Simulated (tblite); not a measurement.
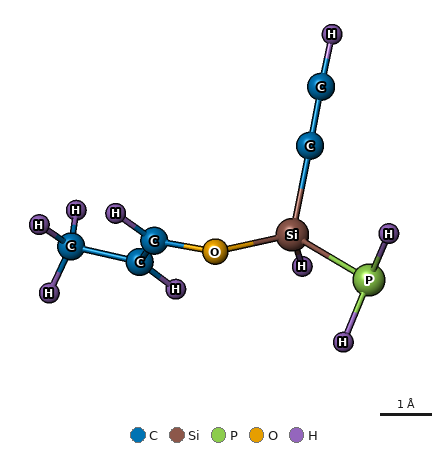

This is the input geometry for a relaxation of C₅H₉OPSi. The picture is a ball-and-stick view, seen at a tilt.

These are results of tblite 0.8.0, GFN2-xTB geometry optimisation, gas phase, not measurements.

```xyz
17

C    -2.1514    2.7154   -0.0114
C    -1.9048    1.5569    0.2010
Si   -1.4961   -0.1747    0.5600
P    -3.3159   -1.4001    0.1976
O    -0.2501   -0.7985   -0.4304
C     1.0791   -0.4537   -0.3856
C     1.7918   -0.4454    0.7471
C     3.2283   -0.0472    0.6420
H    -2.3924    3.7463   -0.1927
H    -1.2002   -0.3065    2.0068
H    -4.1034   -0.8698   -0.9116
H    -2.9476   -2.7925   -0.0763
H     1.5840   -0.1674   -1.3095
H     1.3446   -0.7196    1.6871
H     3.3542    0.9134    1.1530
H     3.5354    0.0612   -0.4066
H     3.8376   -0.8059    1.1692
```

Q: Where does the relaxation end?

A: The largest move after the best rigid fit is that of H12, 2.46 Å. Largest moves by element: H 2.46 Å, P 0.79 Å, C 0.56 Å, Si 0.45 Å, O 0.40 Å. Some distances before and after: Si3–O5 1.710 → 1.625 Å, P4–H12 1.466 → 1.384 Å, P4–H11 1.460 → 1.383 Å, C2–Si3 1.815 → 1.861 Å. Among the angles between lasting bonds that change: Si3–P4–H11 111.4° → 93.7°, H11–P4–H12 109.8° → 92.4°, Si3–P4–H12 110.4° → 95.7°. Among other motions, groups turn about O5–C6 by about 55°. Over 221 geometry steps the energy falls by 23.0 kcal/mol. The run took 3.3 s on 1 thread of Arm Neoverse N1 (shared host).

The structure at the end:

```xyz
17

C    -1.7922    2.4170    0.2932
C    -1.6599    1.2273    0.4133
Si   -1.4914   -0.6225    0.5276
P    -3.1335   -1.7599   -0.4768
O    -0.2145   -1.1816   -0.3084
C     1.1043   -0.9041   -0.2342
C     1.6633    0.0063    0.5442
C     3.1296    0.2748    0.5910
H    -1.8998    3.4600    0.2008
H    -1.3933   -0.9369    1.9593
H    -4.0995   -1.3225    0.4106
H    -3.4460   -0.7712   -1.3934
H     1.6825   -1.5279   -0.9052
H     1.0367    0.6056    1.1889
H     3.3307    1.3138    0.3323
H     3.6640   -0.3708   -0.1005
H     3.5120    0.1047    1.5970
```

After the run, drawn alike:

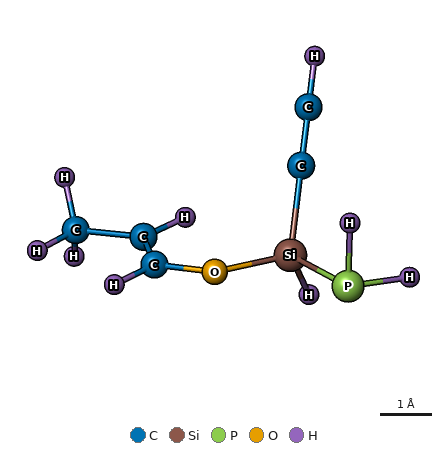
